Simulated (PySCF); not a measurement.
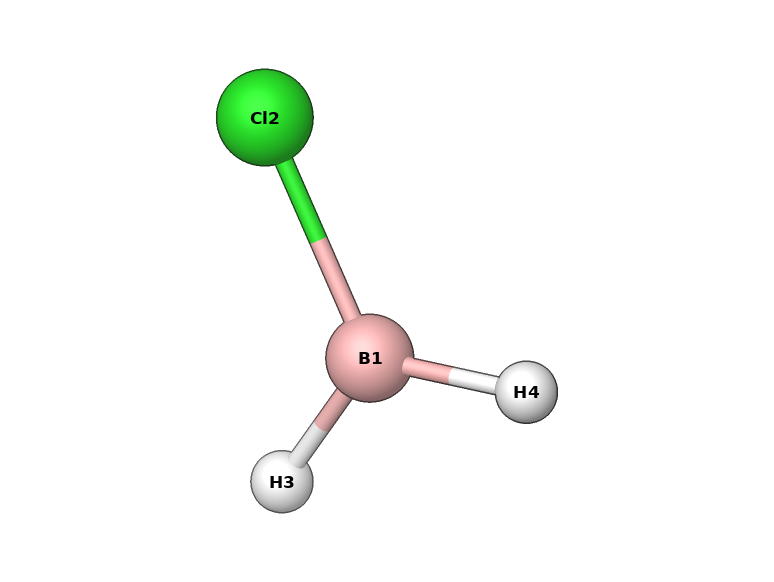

The geometry was computed by an optimisation with PBE0-D3(BJ)/def2-SVP. No frequency run is at hand to confirm it as a minimum. Properties computed with B3LYP/pcJ-1 indirect spin-spin coupling, non-relativistic, gas phase (PySCF 2.14.0). Isotopes: 11B, 1H.

Give the spin–spin coupling constants of these pairs, with the number of bonds between them: B1/H4, B1/H3, H3/H4.

```csv
pair,bonds apart,J (Hz)
"B1, H4",1,170.8
"B1, H3",1,170.7
"H3, H4",2,17.3
```

Timing: the B3LYP/pcJ-1 indirect spin-spin coupling run behind this (4 atoms in its input) took 1.4 s (wall time) on one thread of Arm Neoverse V2, with a peak memory of 0.28 GiB. The host was shared with other jobs.
